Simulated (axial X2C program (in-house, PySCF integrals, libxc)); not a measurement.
**Relativistic diatomic calculation for RaMg**

RaMg. The reference is closed-shell RaMg; the roots are vertical excitation energies. The distance is the PBE0 minimum at charge 0. Computed at this level: EOM-EE-CCSD, two-component X2C with atomic mean-field Coulomb and Gaunt terms, Ra dyall-acv3z, Mg dyall-acv3z (cores contracted) (axial X2C program (in-house, PySCF integrals, libxc)).

**Key numbers**

```tsv
quantity	value
outcome	converged
HF energy of the reference RaMg	−25192.45370 hartree
MP2 energy of the reference RaMg	−25192.66816 hartree
CCSD energy of the reference RaMg (with the MP2 share of the virtual spinors left out of the coupled-cluster step)	−25192.69061 hartree
CCSD(T) energy of the reference RaMg	−25192.69596 hartree
T1 diagnostic (spinor form; for a closed shell √2 times the usual value)	0.020
hardware	1 thread of Arm Neoverse N1, 98 GiB of memory available, shared host
wall time	69 s
peak memory	0.91 GiB
```

**Input**
```
{"zs": [88, 12], "q": 0, "bas": ["dyall-acv3z", "dyall-acv3z"], "r0": 3.4, "eom": "ee", "thr": -2.0, "nmax": 88}
```

The line is the task of a batch: nuclear charges, charge, bases, a first guess of the distance and further settings. This report covers the levels named above. The log is that of the reference distance 4.385 Å.

Launched within a batch (the task file carries these settings):
```bash
python <driver script> task.json out
```

**Output**
```
two-component X2C + atomic mean field  HF
basis functions 295  fitting functions 1357  grid points 5090
iter        total energy     max residual
   1     -25192.421160147     7.85e-01
   2     -25192.453070199     6.66e-03
   3     -25192.453606884     1.60e-03
   4     -25192.453671912     5.52e-04
   5     -25192.453689918     1.48e-04
   6     -25192.453696426     8.09e-05
   7     -25192.453698664     4.74e-05
   8     -25192.453699217     1.98e-05
   9     -25192.453699294     7.74e-06
  10     -25192.453699306     1.57e-06
  11     -25192.453699307     4.44e-07
converged
one-electron -34514.58901471  Coulomb 9677.88080372  exact exchange -457.14069046  xc functional 0.00000000  nuclear repulsion 127.43697485  atomic mean-field constant -26.04177271
correlated 12  virtual 410  natural virtual 88  E(MP2) -0.214456417  MP2 remainder -0.049318229
iter   CCSD correlation   residual
   1     -0.179314800   1.61e-01
   2     -0.187247377   6.73e-02
   3     -0.187473560   1.78e-02
   4     -0.187559295   6.37e-03
   5     -0.187594875   2.03e-03
   6     -0.187590181   9.78e-04
   7     -0.187590053   4.32e-04
   8     -0.187590846   1.71e-04
   9     -0.187590286   7.47e-05
  10     -0.187590580   3.55e-05
  11     -0.187590462   1.62e-05
  12     -0.187590529   7.69e-06
  13     -0.187590579   3.70e-06
  14     -0.187590590   1.67e-06
(T) -0.00535571290928512  T1 0.0198  D1 0.0464  max T2 0.049
EOM-EE-CCSD roots
2*Omega      energy/Eh   energy/eV  one-particle weight
    0       0.04776383      1.2997      0.954
    0       0.05012634      1.3640      0.950
    0       0.05763241      1.5683      0.941
    0       0.06711759      1.8264      0.968
    0       0.06715130      1.8273      0.966
    2       0.05098133      1.3873      0.947
    2       0.05743595      1.5629      0.941
    2       0.06457077      1.7571      0.897
    2       0.06841360      1.8616      0.965
    4       0.05623403      1.5302      0.943
    4       0.07255922      1.9744      0.975
    4       0.07858454      2.1384      0.978
    6       0.07690328      2.0926      0.978
```

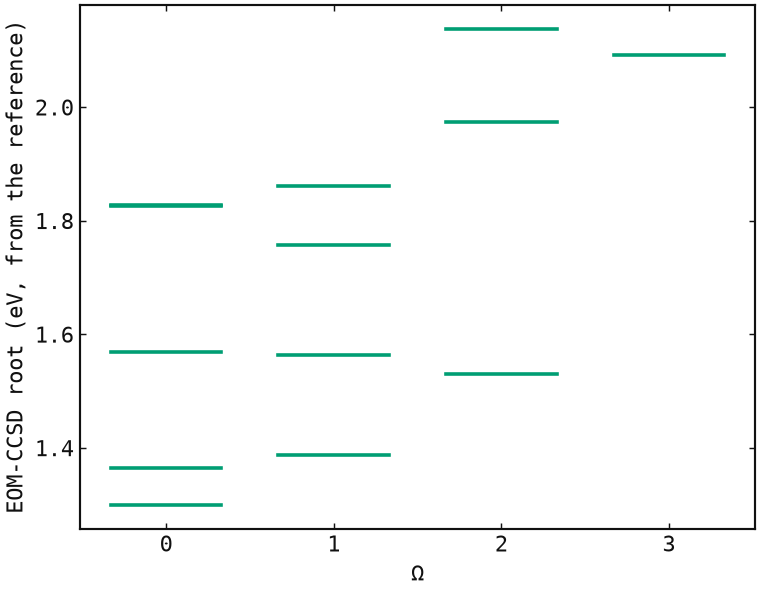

EOM-CCSD roots by Ω at 4.38 Å. The lowest has Ω = 0 and lies at 1.300 eV, with one-particle weight 0.95.
